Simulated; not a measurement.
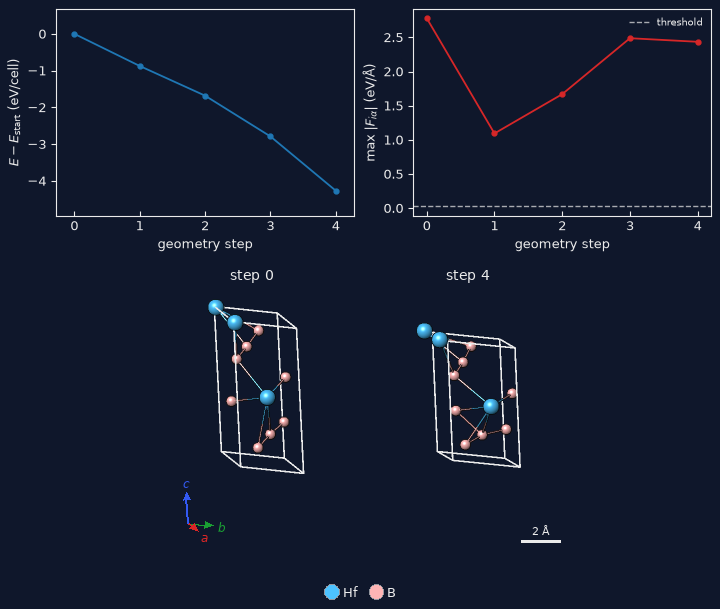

First and last geometry of a relaxation of crystalline HfB4 (a generated structure, set up in P1) (coarse preliminary run), with the history of the run. The picture is a ball-and-stick view of the cell of the calculation, reduced to other axes, seen slightly off an axis. Lengths and directions refer to the drawn axes.

Computed with an electronic-structure code, DFT PBE, scalar-relativistic, plane waves, PAW. Settings: plane-wave cutoff 420 eV; k-point mesh 6 × 6 × 6; occupations gaussian; smearing width 0.2 eV; no spin polarisation; cell and atoms relaxed; force threshold 0.025 eV/Å; at most 60 steps.

Read the history and describe the run.

The run was cut off at its time limit before the relaxation converged, so the last structure is only a point on the way. A Hf atom moves most relative to the cell: 0.51 Å roughly along [−1 −2 0]. By element the largest moves are Hf 0.51 Å, B 0.50 Å. The volume changes by −13.8 %, with a 4.090 → 4.009 Å (−2.0 %), b 4.165 → 4.511 Å (+8.3 %), c 7.451 → 6.128 Å (−17.7 %), α 96.9° → 98.4°, β 101.7° → 93.7°, γ 113.2° → 117.6°. Near-neighbour distances that change, for instance: B–B 3.033 → 1.980 Å, B–Hf 3.478 → 2.484 Å, B–Hf 3.433 → 2.550 Å, B–B 2.617 → 1.898 Å. New near contacts form: B–Hf (3.43 → 2.55 Å), B–Hf (3.48 → 2.48 Å). Among the angles between lasting bonds that change: Hf–B–Hf 112.1° → 86.3°, Hf–B–Hf 111.5° → 137.1°, Hf–B–B 100.5° → 75.5°. The space group stays P1 (No. 1). After 4 geometry steps the energy has fallen by 4.268 eV per cell of the calculation. Largest force component: 2.8 eV/Å at the start, 2.4 eV/Å at the end. The pressure goes from −3.04 to 2.82 GPa. The run took 8.9 min on 1 thread of Arm Neoverse V1, with other jobs on the host, peak memory 0.69 GiB.

| step | E − E(0), meV/atom | largest force component, eV/Å | pressure, GPa | volume, Å³/atom |
| --- | --- | --- | --- | --- |
| 0 | 0.00 | 2.7808 | -3.04 | 11.140 |
| 1 | -87.39 | 1.0931 | 0.69 | 10.503 |
| 2 | -168.20 | 1.6681 | 4.06 | 10.057 |
| 3 | -279.06 | 2.4873 | 4.82 | 9.775 |
| 4 | -426.80 | 2.4349 | 2.82 | 9.606 |
